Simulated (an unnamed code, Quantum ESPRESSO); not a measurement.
# 1T-PtSSe, 2 layers, AA stacking: the dipole at a withheld member of a series

**Set-up.** Quantum ESPRESSO 7.5, PBE, GBRV ultrasoft. Cell and atoms are relaxed without a field with a D3(BJ) correction and then held. Sawtooth field with dipole correction, 17 Å of vacuum in the starting cell, Fermi-Dirac smearing of 0.002 Ry; bands along a path at each field. The series steps the field along the normal.

```tsv
field along the normal	dipole (e Å)
0 V/Å	−0.070
0.05 V/Å	−0.040
0.2 V/Å	0.049
0.3 V/Å	0.109
0.4 V/Å	0.168
```

**Question.** What is the dipole at 0.1 V/Å?

**Fit.** The rows at 0.05 V/Å and 0.2 V/Å give a slope of (0.049 − (−0.040))/(0.2 − (0.05)) = 0.5933, so a straight line gives −0.010 e Å. A parabola through these and the row at 0 V/Å gives −0.010 e Å.

**The withheld run.** −0.010 e Å. The line misses by 0.000 and the parabola by 0.000 e Å. Both misses are under 5 % of the step from the nearer row.

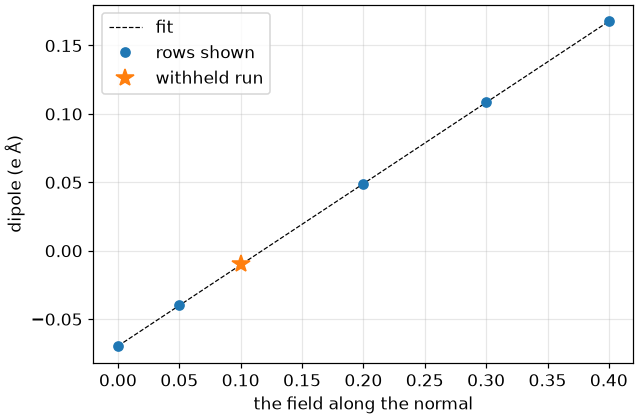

The rows shown, the fit and the withheld run.

**Limits.** Ions are held; semilocal gaps are too small; in strong fields empty levels can belong to the vacuum; one stacking. Members without a usable value, or on the other side of zero field or charge, are not listed.

Wall times in the study that this comes from, which may hold more runs than are used here (PBE, PtSeS, 6 atoms), all on 4 MPI ranks of Arm Neoverse N1, shared host:

| program | run | k-mesh | cutoff | runs | wall time |
| --- | --- | --- | --- | --- | --- |
| Quantum ESPRESSO's pw.x | SCF | 12×12×1 | 40 Ry | 11 | 5.9 to 9.2 min each |
| Quantum ESPRESSO's pp.x | post-processing | – | – | 11 | 1.7 to 1.9 s each |
| Quantum ESPRESSO's pw.x | bands at fixed density | – | 40 Ry | 11 | 2 to 2.5 min each |

Each time is that of one step. Some steps read the files of earlier runs, which need not all be listed here.

[Logs are printed without paths, hosts, clocks, repeated set-up lines and the standing remarks that a program may print on its own settings, such as how far it seeks lower states.]
